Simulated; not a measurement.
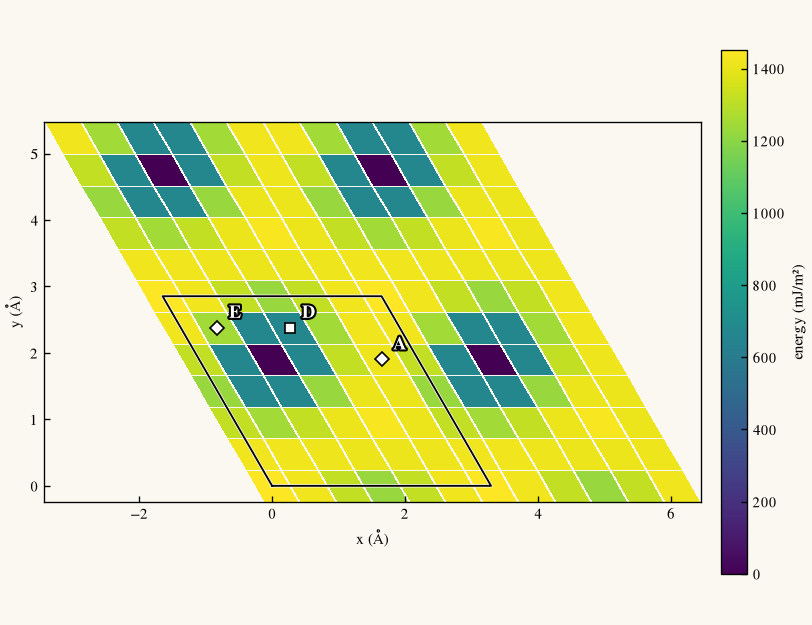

A bilayer of two MgO sheets of the honeycomb type, the upper one turned by 180 degrees about the normal (4 atoms in the cell). The upper layer of a bilayer is slid over the lower one; relaxed at each slide: the heights of all atoms; the origin of the map has Mg3 above Mg1. Places are given modulo a cell vector. The map is drawn in real space over the plane of the slide. Grid: 6 × 6 points; 10 points were computed and 26 follow by symmetry. Energies are in mJ/m², from the lowest grid point. The relaxed layer distance jumps between some neighbouring points. Level of theory: DFT PBE+D3(BJ), scalar-relativistic, plane waves, PAW. Settings: cutoff 420 eV, k-mesh 9×9×1, gaussian smearing 0.05 eV, no spin polarisation.

The picture shows one coloured cell a grid point, the outline of one cell of the 2 × 2 shown, lettered points.

Rank the lettered points by energy, lowest first.

D (672 mJ/m²), E (1249 mJ/m²), A (1415 mJ/m²).

PAW datasets: the set soft_1.

Time and hardware: a run of the calculation behind this (4 atoms in its input) needed 14 min of wall time on one thread of Arm Neoverse N1. The host was shared with other jobs. The program was a development build.
